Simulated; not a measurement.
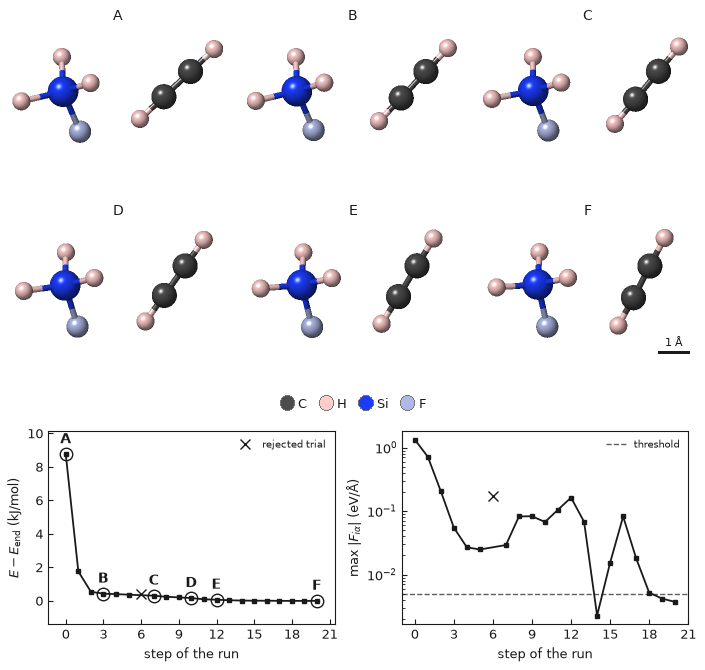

Frames of a relaxation of C₂H₅FSi, marked on the history of the run. The picture is a ball-and-stick view, seen at a tilt.

Computed with an electronic-structure code, RKS PBE0-D4/def2-TZVP.

Input
```yaml
crystal:
  periodic: [false, false, false]
  atoms:
    - {symbol: C, position_ang: [0.182874, -0.524623, -1.801692]}
    - {symbol: C, position_ang: [0.204583, 0.249822, -2.745298]}
    - {symbol: H, position_ang: [0.163247, -1.198214, -0.951727]}
    - {symbol: H, position_ang: [0.224973, 0.932616, -3.584130]}
    - {symbol: Si, position_ang: [-0.159501, 0.156418, 1.830476]}
    - {symbol: F, position_ang: [0.003819, -1.359288, 1.196238]}
    - {symbol: H, position_ang: [1.057696, 0.954804, 1.472090]}
    - {symbol: H, position_ang: [-0.275886, 0.012769, 3.319532]}
    - {symbol: H, position_ang: [-1.401805, 0.775896, 1.264611]}
basis:
  gaussian: {orbitals: def2-TZVP}
hamiltonian: {xc: pbe0, dispersion: d4}
relax: {f_tol: 0.005, max_steps: 200}
```

Launched with:
```bash
dft run in.yaml --threads 4 --pin off --events-out ev --progress --plain --max-ram 9574MiB
```

> What happens along the run?

The atom that moves furthest after the best rigid fit is H4 (0.78 Å). Largest moves by element: H 0.78 Å, C 0.39 Å, Si 0.18 Å, F 0.10 Å. Near-neighbour distances that change, for instance: Si5–F6 1.651 → 1.605 Å, C1–C2 1.221 → 1.197 Å, C1–H3 1.085 → 1.066 Å, Si5–H7 1.499 → 1.480 Å. After 19 accepted moves (20 points after the start) the energy has fallen by 8.76 kJ/mol. The largest force component goes from 1.3 to 0.0037 eV/Å. The line search rejected the trial step at point 6 of the run, counted from 0. The forces were under the threshold at step 14 (counted from 0), but the run went on from there. Cost: 34 s on 4 threads of Arm Neoverse V1 (shared host). From step 0 to 3: H3 moves most (0.18 Å), energy −8.33 kJ/mol. From step 3 to 7: H4 moves most (0.16 Å), energy −0.12 kJ/mol. From step 7 to 10: H4 moves most (0.21 Å), energy −0.14 kJ/mol. From step 10 to 12: H4 moves most (0.20 Å), energy −0.10 kJ/mol. From step 12 to 20: H4 moves most (0.15 Å), energy −0.07 kJ/mol.

```json
{"step": "0", "E − E(0), kJ/mol": "0.00", "largest force component, eV/Å": "1.3367", "note": ""}
{"step": "1", "E − E(0), kJ/mol": "-7.00", "largest force component, eV/Å": "0.7191", "note": ""}
{"step": "2", "E − E(0), kJ/mol": "-8.21", "largest force component, eV/Å": "0.2054", "note": ""}
{"step": "3", "E − E(0), kJ/mol": "-8.33", "largest force component, eV/Å": "0.0549", "note": ""}
{"step": "4", "E − E(0), kJ/mol": "-8.35", "largest force component, eV/Å": "0.0269", "note": ""}
{"step": "5", "E − E(0), kJ/mol": "-8.39", "largest force component, eV/Å": "0.0249", "note": ""}
{"step": "6", "E − E(0), kJ/mol": "-8.36", "largest force component, eV/Å": "0.1741", "note": "rejected"}
{"step": "7", "E − E(0), kJ/mol": "-8.45", "largest force component, eV/Å": "0.0292", "note": ""}
{"step": "8", "E − E(0), kJ/mol": "-8.51", "largest force component, eV/Å": "0.0825", "note": ""}
{"step": "9", "E − E(0), kJ/mol": "-8.55", "largest force component, eV/Å": "0.0830", "note": ""}
{"step": "10", "E − E(0), kJ/mol": "-8.59", "largest force component, eV/Å": "0.0675", "note": ""}
{"step": "11", "E − E(0), kJ/mol": "-8.66", "largest force component, eV/Å": "0.1055", "note": ""}
{"step": "12", "E − E(0), kJ/mol": "-8.69", "largest force component, eV/Å": "0.1633", "note": ""}
{"step": "13", "E − E(0), kJ/mol": "-8.72", "largest force component, eV/Å": "0.0679", "note": ""}
{"step": "14", "E − E(0), kJ/mol": "-8.74", "largest force component, eV/Å": "0.0023", "note": ""}
{"step": "15", "E − E(0), kJ/mol": "-8.75", "largest force component, eV/Å": "0.0154", "note": ""}
{"step": "16", "E − E(0), kJ/mol": "-8.75", "largest force component, eV/Å": "0.0823", "note": ""}
{"step": "17", "E − E(0), kJ/mol": "-8.75", "largest force component, eV/Å": "0.0180", "note": ""}
{"step": "18", "E − E(0), kJ/mol": "-8.75", "largest force component, eV/Å": "0.0052", "note": ""}
{"step": "19", "E − E(0), kJ/mol": "-8.76", "largest force component, eV/Å": "0.0042", "note": ""}
{"step": "20", "E − E(0), kJ/mol": "-8.76", "largest force component, eV/Å": "0.0037", "note": ""}
```
